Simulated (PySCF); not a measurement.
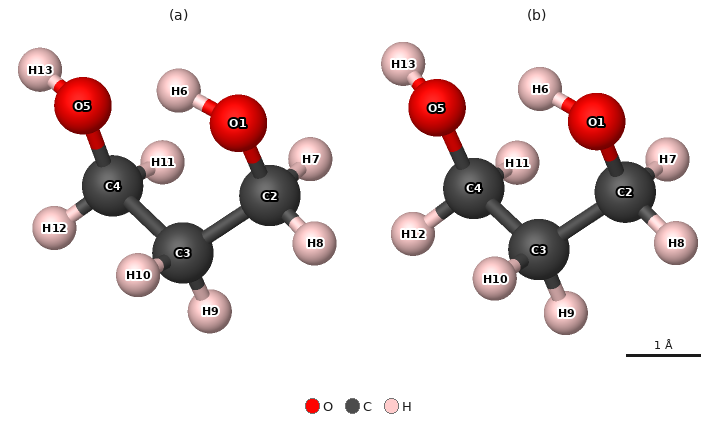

The structure of C₃H₈O₂ before (left) and after (right) a relaxation, at one scale.

Style: ball-and-stick. Shown at a tilt.

The start comes from MMFF94s. Its atoms were then displaced at random by about 0.03 Å.

Method: PBE0-D3(BJ)/def2-SVP geometry optimisation, gas phase (PySCF 2.14.0, density-fitted response routines). 

Q: Summarise the run.

A: The energy falls by 22.6 kcal/mol in 8 geometry steps. The atom that moves furthest after the best rigid fit is H13 (0.12 Å). By element the largest moves are H 0.12 Å, O 0.11 Å, C 0.09 Å. Near-neighbour distances that change, for instance: C3–C4 1.681 → 1.515 Å, C4–H12 1.023 → 1.107 Å, C2–H8 1.027 → 1.103 Å, O1–C2 1.348 → 1.396 Å. Among the angles between lasting bonds that change: C2–O1–H6 115.6° → 106.0°, H11–C4–H12 115.7° → 107.3°, H9–C3–H10 114.7° → 107.3°. The run took 31 s on 1 thread of Arm Neoverse V2, with other jobs on the host.
